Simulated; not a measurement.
# States layer by layer in Sc/Pd(111)

The density of states of Sc/Pd(111), projected onto the atoms of each layer (RPBE, 6 × 6 k-points in the plane). Symbols along the top name the layers, the dashed line is the Fermi level. The brightest or darkest 1 % of values share one colour.

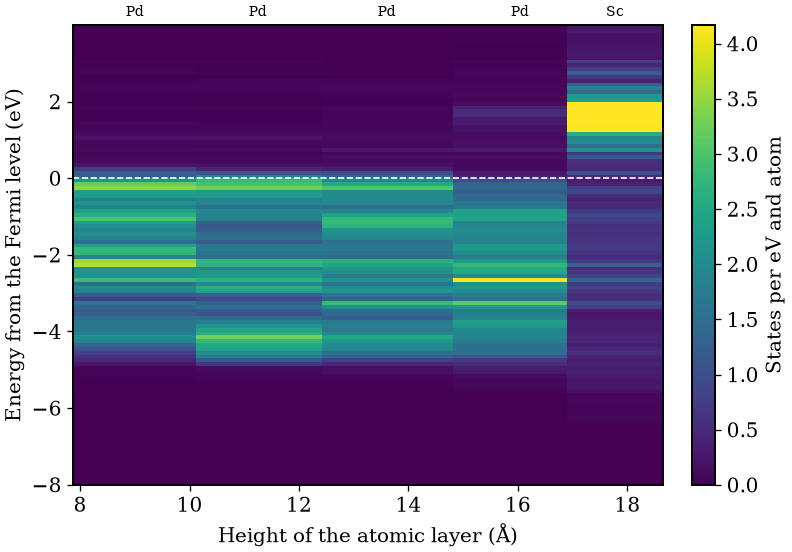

Within 1 eV of the Fermi level the Pd layer at 9.0 Å has the most states, 1.41 per eV and atom, and the Sc layer at 17.8 Å (one atom a cell, where full layers have four) the fewest, 0.82. There is one Sc atom to 26.2 Å² of surface. Sc sits on the upper face alone, in fcc hollows; whether it would rather sit elsewhere isn't told here. The lower face is bare.

Values given without a source come from calculations.

Measured cost: 2.7 min on 4 threads of Intel Xeon Platinum 8559C (Emerald Rapids), shared host (relaxation of atoms and DOS, RPBE, ScPd16, 17 atoms, k-mesh 6×6×1, cutoff 420 eV).
